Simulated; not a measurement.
A series of calculations on CH6BN

Part 1: Relaxation

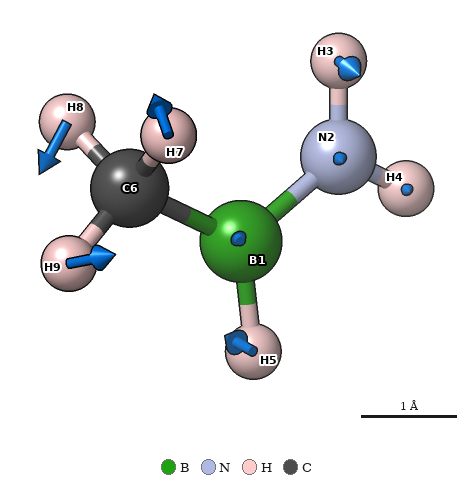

This is a relaxation of CH6BN. The starting structure is drawn; blue arrows show the displacements, at their true length. The two geometries are superimposed by the best rigid fit.

A ball-and-stick model, seen at a tilt.

The run was meant to prepare an end point of a later path (reaction) calculation, from a guessed geometry; whether the relaxed structure still is that end point isn't judged here.

Computed with RKS B3LYP-D4/6-31G*. (no spin polarisation; force threshold 0.03 eV/Å; at most 50 steps)

Question: Atoms of which element are displaced furthest, and by how much?

Answer: Hydrogen: up to 0.64 Å, against 0.17 Å for boron.

Question: What did the optimiser do to the structure, and how much energy did it gain?

Answer: After 11 accepted moves (16 points after the start) the energy has fallen by 0.148 eV. Largest force component: 2.4 eV/Å at the start, 0.021 eV/Å at the end. The line search rejected the trial steps at points 3, 6, 10, 13, 15 of the run, counted from 0. The forces were under the threshold at step 12 (counted from 0), but the run went on from there. The largest moves after the best rigid fit, 0.64 Å, are those of H8 and H9. Largest moves by element: H 0.64 Å, B 0.17 Å, N 0.13 Å, C 0.04 Å. Some distances before and after: B1–N2 1.471 → 1.398 Å, B1–H5 1.195 → 1.202 Å, C6–H9 1.094 → 1.099 Å. Among the angles between lasting bonds that change: B1–C6–H7 110.1° → 114.3°, B1–C6–H8 113.0° → 110.3°, H5–B1–C6 123.3° → 121.2°. Among other motions, groups turn about B1–C6 by about 55°.

Part 2: Relaxation

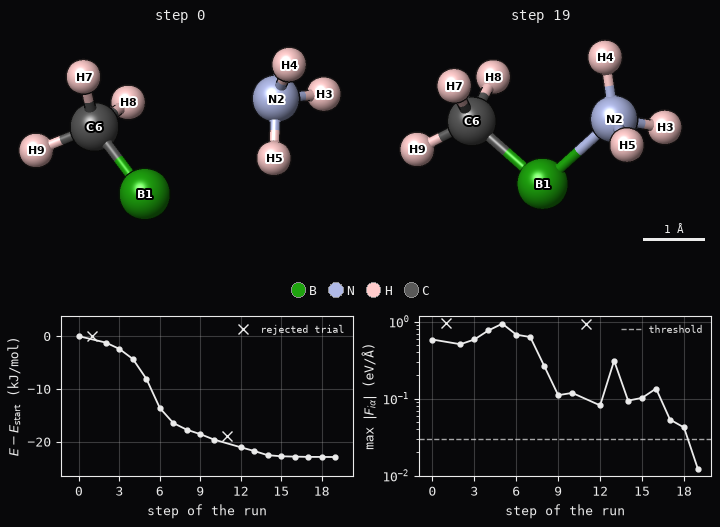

First and last geometry of a relaxation of CH$_{6}$BN, with the history of the run. Style: ball-and-stick. Shown at a tilt.

The run was meant to prepare an end point of a later path (reaction) calculation, from a guessed geometry; whether the relaxed structure still is that end point isn't judged here.

Method: RKS B3LYP-D4/6-31G* in the program. (no spin polarisation; force threshold 0.03 eV/Å; at most 50 steps)

Q: Did the run converge, and what did it change?

A: It converged. The energy falls by 22.9 kJ/mol in 17 accepted moves (19 points after the start). Largest force component: 0.59 eV/Å at the start, 0.012 eV/Å at the end. The line search rejected the trial steps at points 1, 11 of the run, counted from 0. The largest move after the best rigid fit is that of H4, 1.09 Å. By element the largest moves are H 1.09 Å, B 0.70 Å, N 0.51 Å, C 0.33 Å. Near-neighbour distances that change, for instance: B1–N2 2.747 → 1.747 Å, B1–C6 1.554 → 1.593 Å, N2–H4 1.020 → 1.044 Å, N2–H5 1.037 → 1.022 Å. New bonds form, among them: B1–N2 (2.75 → 1.75 Å). Bond angles that change, for instance: B1–C6–H9 111.2° → 113.8°, B1–C6–H7 110.0° → 112.5°.

```tsv
step	E − E(0), kJ/mol	largest force component, eV/Å	note
0	0.00	0.5858	
1	0.13	0.9496	rejected
2	-1.21	0.5091	
3	-2.41	0.5866	
4	-4.32	0.7680	
5	-8.07	0.9411	
6	-13.61	0.6774	
7	-16.45	0.6315	
8	-17.71	0.2655	
9	-18.55	0.1109	
10	-19.57	0.1188	
11	-18.99	0.9386	rejected
12	-21.04	0.0818	
13	-21.74	0.3112	
14	-22.54	0.0943	
15	-22.74	0.1024	
16	-22.81	0.1352	
17	-22.86	0.0535	
18	-22.86	0.0423	
19	-22.88	0.0121
```

Limits of the set-up: the start holds two separate molecules, 2.4 Å apart at their closest, whose relative position is a soft coordinate.

Part 3: Path

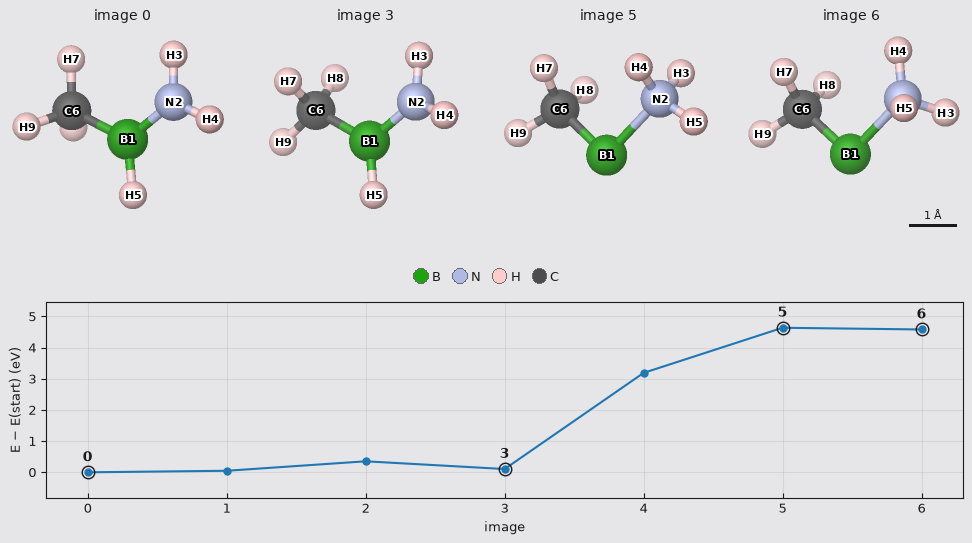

A nudged-elastic-band calculation for CH6BN. Images are numbered from 0 (start) to 6 (end). The picture is a ball-and-stick view, seen at a tilt.

The calculation used an electronic-structure code, RKS B3LYP-D4/6-31G*. Set-up: 5 movable images; climbing image; force threshold 0.05 eV/Å; iteration limit 60; starting path through a guess of the saddle point.

What happens along the path, and what is the barrier?

Answer. The path has more than one stage, and so few images may leave a stage unresolved. Breaking: B1–H5 (1.20 → 2.30 at the top → 2.23 Å). Forming: N2–H5 (2.22 → 1.02 at the top → 1.02 Å). The energy climbs by 4.64 eV to image 5 and then falls by 0.05 eV, so the end point sits at +4.58 eV. The profile has 2 maxima (images 2, 5) with a dip at image 3 (+0.11 eV), so the process runs in steps. The band converged in 32 iterations. The largest component of the band force went from 57 to 0.039 eV/Å. The climbing image converged on the top of the path. Its vibrational analysis gives one imaginary mode (219i cm⁻¹), as a transition state must have.

The run took 5.6 min on 1 thread of AMD EPYC 7R43 64-Core Processor (Zen 3), with other jobs on the host, peak memory 0.12 GiB.
